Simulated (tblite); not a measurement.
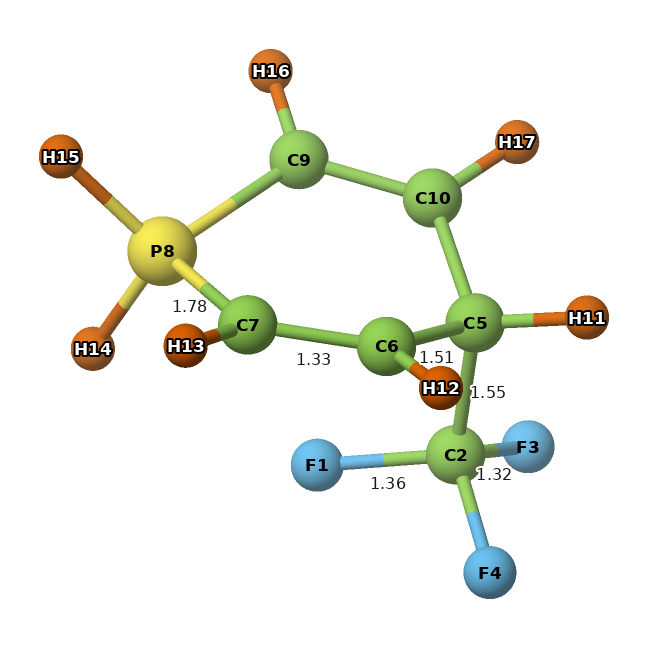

The numbers beside the sticks are distances in Å. Sticks don't show bond order. State: charge +1, singlet. The geometry was computed by an optimisation with GFN2-xTB. A GFN2-xTB frequency run at this geometry shows a minimum.

**Which of the marked bonds are single, double, triple or aromatic?**

F1–C2 single; C2–F3 single; C2–C5 single; C5–C6 single; C6–C7 double; C7–P8 single. This is one Lewis structure.

**Write the SMILES.**

FC(F)(F)C1C=C[PH2+]C=C1

Time and hardware: the GFN2-xTB harmonic vibrations run behind this took 0.56 s (wall time) on one thread of Intel Xeon 6975P-C. Shared host.
